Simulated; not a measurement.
# Zr3O2: a trial structure relaxed

Aim: relax Zr3O2 from this start, Ga3Ni2 type (P-3m1, No. 164), and see where it ends.

Program: an electronic-structure code. Level of theory: DFT PBE, scalar-relativistic, plane waves, PAW. These are calculated values, not measurements.

1 further run of the same task is left out (it didn't finish).

## (1) The structure to begin with

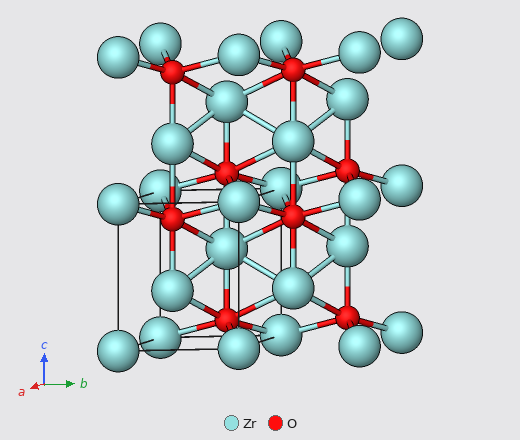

The starting structure, seen slightly off an axis (zirconium light teal, oxygen red). 1×2×2 cells are drawn. Atoms on the faces are drawn again on the opposite ones.

Coordinates:

```cif
data_structure
_symmetry_space_group_name_H-M 'P 1'
_symmetry_Int_Tables_number 1
_cell_length_a 3.8845
_cell_length_b 3.8845
_cell_length_c 4.6902
_cell_angle_alpha 90.000
_cell_angle_beta 90.000
_cell_angle_gamma 120.000
_cell_volume 61.29
loop_
_atom_site_label
_atom_site_type_symbol
_atom_site_fract_x
_atom_site_fract_y
_atom_site_fract_z
_atom_site_occupancy
Zr1 Zr 0.00000 0.00000 0.00000 1
Zr2 Zr 0.33333 0.66667 0.62500 1
Zr3 Zr 0.66667 0.33333 0.37500 1
O1 O 0.33333 0.66667 0.13800 1
O2 O 0.66667 0.33333 0.86200 1
```

## (2) Quick check of gap, pressure and forces

Contents of input.yaml:

```yaml
crystal:
  lattice:
    - [3.8845141985, 0.0, 0.0]
    - [-1.9422570992, 3.3640879772, 0.0]
    - [0.0, 0.0, 4.6901926643]
  atoms:
    - { symbol: Zr, position: [0.0, 0.0, 0.0] }
    - { symbol: Zr, position: [0.3333333333, 0.6666666667, 0.625] }
    - { symbol: Zr, position: [0.6666666667, 0.3333333333, 0.375] }
    - { symbol: O, position: [0.3333333333, 0.6666666667, 0.138] }
    - { symbol: O, position: [0.6666666667, 0.3333333333, 0.862] }
basis:
  ecutwfc: 420
kpoints:
  mp_grid: { grid: [6, 6, 4] }
hamiltonian:
  xc: pbe
scf:
  occupations: { method: gaussian, width: 0.1 }
  lower_state_search: "off"
output:
  forces: true
  stress: true
  eigenvalues: true
```

Command:

```bash
> dft run input.yaml --threads 1 --pin off --max-ram 2560MiB --backend cpu --events-out ev --progress --plain --runs-dir out
```

Output, shortened:

```text
Warning: RAYON_NUM_THREADS=1 ignored (pool sized by the plan → 1); use --threads N
[...]
Pseudopotentials: kind: paw
Pseudopotential: Zr, paw, valence charge 12, recommended cutoff 420 eV (normal), Zr.paw
Pseudopotential: O, paw, valence charge 6, recommended cutoff 420 eV (normal), O.paw
Functional definition: PBE
[...]
Crystal: 5 atoms, lattice volume = 61.291 Å³
Basis set: ecut = 420 eV, 1203 PW (Γ), exchange–correlation on 54×54×64 points (8 copies of the dense FFT grid, shifted against one another)
Bands: 29, of which v1, the nominal top of the filled ones, is band 24 counted from 1 (23 counted from 0)
Symmetry: 12 space group operations
Space group: P-3m1 (ITA 164), of the structure as read, at distance tolerance 3.9e-5 Å
[...]
SCF converged after 8 iterations
Free energy (F): -13685.781128 eV
[...]
E sigma→0 (E₀):  -13685.772187 eV
Entropy (-TS):   -0.017882 eV (-3.576 meV/atom)
Fermi energy:    19.421431 eV
[...]
--- Forces (eV/Å), atoms counted from 1 ---
  atom   1  Zr    -0.00000000     0.00000000     0.00000000
  atom   2  Zr    -0.00000000     0.00000000     3.55002184
  atom   3  Zr     0.00000000    -0.00000000    -3.55002184
  atom   4  O      0.00000000    -0.00000000    -0.03148182
  atom   5  O     -0.00000000     0.00000000     0.03148182
[...]
--- Stress (GPa, compression-positive) ---
       37.570082      -0.000000       0.000000
       -0.000000      37.570082      -0.000000
        0.000000      -0.000000      20.747859
  P = ⅓ Tr σ = 31.9627 GPa (319.627 kbar)
--- Band table (eV; the first three rows and the last of 24) ---
[...]
```

It took 2.5 s on 1 thread of Arm Neoverse V2, shared host; peak memory 0.32 GiB.

From the probe: pressure 32.0 GPa, largest force 3.55 eV/Å, gap on this mesh none (metal). With stress or forces this large, a rough relaxation on a coarse mesh goes ahead of the careful one.

(Continued in part 2 of 3.)
